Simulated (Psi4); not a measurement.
# SiH2O2F2 (SMILES O[Si](O)(F)F) at PBE/def2-SVP

Aim: the energy change on altering one bond length of SiH2O2F2 at PBE/def2-SVP, from 2 runs. 

The calculation is run with Psi4 1.11.

1 further run of the same task is left out (set aside as unsound or not needed).

### 1 The molecule

The species is SiH2O2F2 (7 atoms), meant as a singlet with charge 0. As SMILES, `O[Si](O)(F)F`. The coordinates come from a PBE0-D4/def2-TZVP relaxation. This is one conformer, not always the lowest.

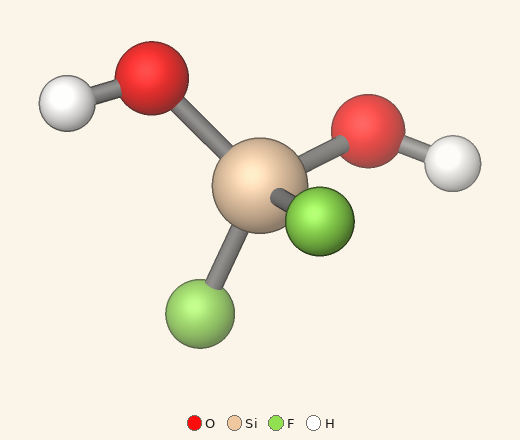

The structure, seen from a chosen angle (oxygen red, silicon light orange, fluorine green, hydrogen white).

### 2 Energy and forces at PBE/def2-SVP

Input file input.json:

```json
{
 "schema_name": "qcschema_input",
 "schema_version": 1,
 "molecule": {
  "schema_name": "qcschema_molecule",
  "schema_version": 2,
  "symbols": ["O", "Si", "O", "F", "F", "H", "H"],
  "geometry": [-2.12216244, 0.83866045, 1.68280111, -0.02097596, -0.03420404, -0.33504844, 2.49670616, -0.73056812, 1.22208588, -0.91368258, -2.38615718, -1.95322092, 0.44975482, 2.13879203, -2.33589046, -3.456876, 1.93186702, 1.13799307, 3.68288724, -1.88689154, 0.49510824],
  "molecular_charge": 0,
  "molecular_multiplicity": 1,
  "fix_symmetry": "c1"
 },
 "driver": "gradient",
 "model": {
  "method": "pbe",
  "basis": "def2-SVP"
 },
 "keywords": {
  "puream": true,
  "e_convergence": 1e-09,
  "d_convergence": 1e-08,
  "scf_type": "pk",
  "dft_radial_points": 99,
  "dft_spherical_points": 590,
  "scf_properties": ["MULLIKEN_CHARGES", "QUADRUPOLE", "LOWDIN_CHARGES"]
 }
}
```

Launch:

```console
$ psi4 --qcschema input.json -n 1 --memory 2200MB
```

stdout:

```text
[...]
  Running in c1 symmetry.
[...]
  Nuclear repulsion =  270.470000842260276
[...]
  Multiplicity = 1
[...]
  Nalpha       = 25
  Nbeta        = 25
[...]
    Number of basis functions: 84
[...]
   @RKS iter   1:  -639.79520804936965   -1.05906e-02   1.24610e-02 DIIS/ADIIS
[...]
   @RKS iter  11:  -640.18179544544273   -1.29603e-11   3.62334e-09 DIIS
[...]
    Orbital Energies [Eh]
    ---------------------
    Doubly Occupied:
       1A    -65.501659     2A    -24.254973     3A    -24.254890
       4A    -18.773642     5A    -18.773595     6A     -5.142863
       7A     -3.558691     8A     -3.558651     9A     -3.556620
      10A     -1.081369    11A     -1.058187    12A     -0.932183
      13A     -0.915980    14A     -0.547254    15A     -0.471217
      16A     -0.465801    17A     -0.430498    18A     -0.395893
      19A     -0.386177    20A     -0.367902    21A     -0.354721
      22A     -0.328854    23A     -0.314459    24A     -0.297437
      25A     -0.290067
[...]
  @RKS Final Energy:  -640.18179544544273
   => Energetics <=
    Nuclear Repulsion Energy =            270.4700008422602764
    One-Electron Energy =               -1426.9525628749031512
    Two-Electron Energy =                 575.7944636602837818
    DFT Exchange-Correlation Energy =     -59.4936970730836592
    Empirical Dispersion Energy =           0.0000000000000000
    VV10 Nonlocal Energy =                  0.0000000000000000
    Total Energy =                       -640.1817954454427309
[...]
 Multipole Moments:
 ------------------------------------------------------------------------------------
     Multipole            Electronic (a.u.)      Nuclear  (a.u.)        Total (a.u.)
 ------------------------------------------------------------------------------------
 L = 1.  Multiply by 2.5417464519 to convert [e a0] to [Debye]
 Dipole X            :         -0.3568978            0.3447560           -0.0121418
 Dipole Y            :         -0.1512657            0.1460807           -0.0051850
 Dipole Z            :         -3.0639995            2.9592576           -0.1047420
 Magnitude           :                                                    0.1055708
 L = 2.  Multiply by 1.3450342976 to convert [e a0^2] to [Debye ang]
 Quadrupole XX       :       -140.1604233          120.7218821          -19.4385412
 Quadrupole XY       :          9.7761859          -14.2123479           -4.4361620
[...]
  Mulliken Charges: (a.u.)
   Center  Symbol    Alpha    Beta     Spin     Total
       1     O     4.15708  4.15708  0.00000 -0.31417
       2    SI     6.59609  6.59609  0.00000  0.80782
       3     O     4.15705  4.15705  0.00000 -0.31410
       4     F     4.64129  4.64129  0.00000 -0.28258
       5     F     4.64128  4.64128  0.00000 -0.28256
       6     H     0.40359  0.40359  0.00000  0.19282
       7     H     0.40362  0.40362  0.00000  0.19277
   Total alpha = 25.00000, Total beta = 25.00000, Total charge = -0.00000
  Lowdin Charges: (a.u.)
[...]
  -Total Gradient:
     Atom            X                  Y                   Z
    ------   -----------------  -----------------  -----------------
       1        0.006829386926     0.001160662148    -0.020493822239
       2       -0.001150590725    -0.000480642410    -0.010052480319
       3       -0.011270934039    -0.003156731887    -0.018214567640
       4        0.009718361093     0.025608922512     0.017546587776
       5       -0.005150795731    -0.023677801702     0.021718043493
       6        0.009411050446    -0.007912128581     0.004115074361
       7       -0.008381537477     0.008458672350     0.005420277842
[...]
```

The result, in JSON:

```text
{
 "driver": "gradient",
 "model": {
  "method": "pbe",
  "basis": "def2-SVP"
 },
 "success": true,
 "return_result": [0.006829386925594504, 0.0011606621476563106, -0.02049382223937779, -0.001150590725232242, -0.00048064240980874205, -0.010052480318716202, -0.011270934039301447, -0.003156731887263675, -0.01821456763951851, 0.009718361093414674, 0.02560892251165675, 0.017546587776075206, -0.005150795731430749, -0.023677801702441853, 0.021718043493285738, 0.009411050445995384, -0.007912128581189004, 0.004115074361392232, -0.008381537477117618, 0.008458672350208446, 0.005420277841537008],
 "properties": {
  "calcinfo_nbasis": 84,
  "calcinfo_nmo": 84,
  "calcinfo_nalpha": 25,
  "calcinfo_nbeta": 25,
  "calcinfo_natom": 7,
  "nuclear_repulsion_energy": 270.4700008422603,
  "return_energy": -640.1817954454427,
  "return_gradient": [0.006829386925594504, 0.0011606621476563106, -0.02049382223937779, -0.001150590725232242, -0.00048064240980874205, -0.010052480318716202, -0.011270934039301447, -0.003156731887263675, -0.01821456763951851, 0.009718361093414674, 0.02560892251165675, 0.017546587776075206, -0.005150795731430749, -0.023677801702441853, 0.021718043493285738, 0.009411050445995384, -0.007912128581189004, 0.004115074361392232, -0.008381537477117618, 0.008458672350208446, 0.005420277841537008],
  "scf_one_electron_energy": -1426.9525628749032,
  "scf_two_electron_energy": 575.7944636602838,
  "scf_xc_energy": -59.49369707308366,
  "scf_dipole_moment": [-0.012141812360668691, -0.0051850124521855, -0.10474199380159144],
  "scf_total_energy": -640.1817954454427,
  "scf_total_gradient": [0.006829386925594504, 0.0011606621476563106, -0.02049382223937779, -0.001150590725232242, -0.00048064240980874205, -0.010052480318716202, -0.011270934039301447, -0.003156731887263675, -0.01821456763951851, 0.009718361093414674, 0.02560892251165675, 0.017546587776075206, -0.005150795731430749, -0.023677801702441853, 0.021718043493285738, 0.009411050445995384, -0.007912128581189004, 0.004115074361392232, -0.008381537477117618, 0.008458672350208446, 0.005420277841537008],
  "scf_iterations": 11
 }
}
```

Wall time 16 s (1 thread of Intel Xeon Platinum 8375C at 2.90GHz (Ice Lake), shared host); peak memory 1 GiB.

### 3 The distorted shape: a single-point energy at PBE/def2-SVP

Input file input.dat:

```
memory 2200 mb

molecule {
  0 1
  O     -0.911137     0.270272     0.976979
  Si     0.200763    -0.191628    -0.090821
  O      1.533063    -0.560128     0.733179
  F     -0.271637    -1.436228    -0.947121
  F      0.449863     0.958272    -1.149621
  H     -1.829300     1.022300     0.602200
  H      2.160763    -1.172028     0.348479
  units angstrom
  symmetry c1
  no_reorient
  no_com
}

set globals {
  basis def2-SVP
  reference rks
  puream true
  e_convergence 1e-09
  d_convergence 1e-08
  scf_type pk
  dft_radial_points 99
  dft_spherical_points 590
}

E, wfn = energy("pbe", return_wfn=True)
```

Launch:

```console
$ psi4 -i input.dat -o output.dat -n 1
```

output.dat:

```text
[...]
  Running in c1 symmetry.
[...]
  Nuclear repulsion =  268.897854627139282
[...]
  Multiplicity = 1
[...]
  Nalpha       = 25
  Nbeta        = 25
[...]
    Number of basis functions: 84
[...]
   @RKS iter   1:  -639.73446688671390   -5.90171e-02   1.25090e-02 DIIS/ADIIS
[...]
   @RKS iter  13:  -640.14221336807623   -2.27374e-13   1.69682e-09 DIIS
[...]
    Orbital Energies [Eh]
    ---------------------
    Doubly Occupied:
       1A    -65.496962     2A    -24.251530     3A    -24.250797
       4A    -18.782399     5A    -18.772496     6A     -5.138398
       7A     -3.554292     8A     -3.554155     9A     -3.552082
      10A     -1.077564    11A     -1.054513    12A     -0.924847
      13A     -0.879255    14A     -0.528554    15A     -0.463281
      16A     -0.441040    17A     -0.425385    18A     -0.391884
      19A     -0.382376    20A     -0.364109    21A     -0.350947
      22A     -0.323916    23A     -0.307634    24A     -0.293134
      25A     -0.280816
[...]
  @RKS Final Energy:  -640.14221336807623
   => Energetics <=
    Nuclear Repulsion Energy =            268.8978546271392815
    One-Electron Energy =               -1424.1389028114044777
    Two-Electron Energy =                 574.4940430247904715
    DFT Exchange-Correlation Energy =     -59.3952082086014386
    Empirical Dispersion Energy =           0.0000000000000000
    VV10 Nonlocal Energy =                  0.0000000000000000
    Total Energy =                       -640.1422133680762272
[...]
 Multipole Moments:
 ------------------------------------------------------------------------------------
     Multipole            Electronic (a.u.)      Nuclear  (a.u.)        Total (a.u.)
 ------------------------------------------------------------------------------------
 L = 1.  Multiply by 2.5417464519 to convert [e a0] to [Debye]
 Dipole X            :        -18.4937977           18.3711369           -0.1226608
 Dipole Y            :         17.9442836          -17.8635282            0.0807554
 Dipole Z            :         10.2890118          -10.4128237           -0.1238119
 Magnitude           :                                                    0.1920846
[...]
```

Wall time 13 s (1 thread of Intel Xeon Platinum 8375C at 2.90GHz (Ice Lake), shared host); peak memory 1 GiB.

### 4 Outcome

Level: PBE/def2-SVP.

| quantity | value |
| --- | --- |
| first shape: total energy | -640.18180 Eh |
| first shape: dipole moment | 0.27 D |
| first shape: HOMO energy | -7.89 eV |
| first shape: LUMO energy | -0.10 eV |
| first shape: HOMO–LUMO gap | 7.80 eV |
| first shape: largest force on an atom | 1.673 eV/Å |
| distorted shape: total energy | -640.14221 Eh |
| distorted shape: dipole moment | 0.49 D |
| distorted shape: HOMO energy | -7.64 eV |
| distorted shape: LUMO energy | -2.00 eV |
| distorted shape: HOMO–LUMO gap | 5.64 eV |
| energy change with the O1–H6 bond stretched from 0.957 to 1.245 Å | 1.077 eV |

With the O1–H6 bond stretched from 0.957 to 1.245 Å the energy rises by 1.08 eV (104 kJ/mol). The first shape isn't relaxed at this level, so the change isn't measured from a minimum. The largest force (first shape) is 1.67 eV/Å: the shape isn't a stationary point for this species at this level.
